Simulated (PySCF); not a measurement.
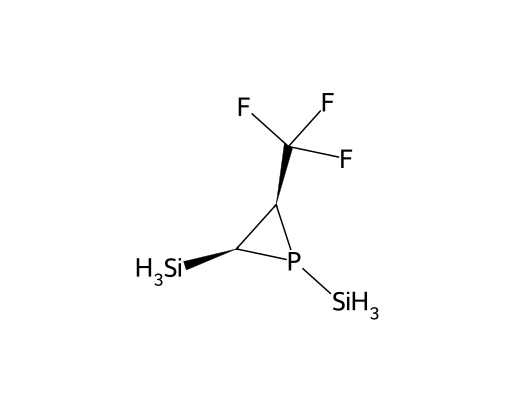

The geometry was computed by an optimisation with GFN2-xTB. No frequency run is at hand to confirm it as a minimum. Properties computed with PBE0/pcSseg-1, gas phase (PySCF 2.14.0).

Computed properties:

The species is C₃H₈F₃PSi₂ (`FC(F)(F)[C@@H]1[C@H]([SiH3])P1[SiH3]`).
- dipole moment: 2.78 D
- HOMO energy (Kohn–Sham orbital): −7.57 eV
- LUMO energy (Kohn–Sham orbital): −0.69 eV
- HOMO–LUMO gap: 6.88 eV

The geometry is semi-empirical. Around P, Si such bond lengths and angles can be off by a tenth of an ångström or more and by several degrees, and values that hang on the shape move with them.

Cost: the PBE0/pcSseg-1 NMR shielding run behind this (17 atoms in its input) took 41 s of wall time on one thread of Arm Neoverse V1, with a peak memory of 1 GiB. The host was shared, so the time is rough.
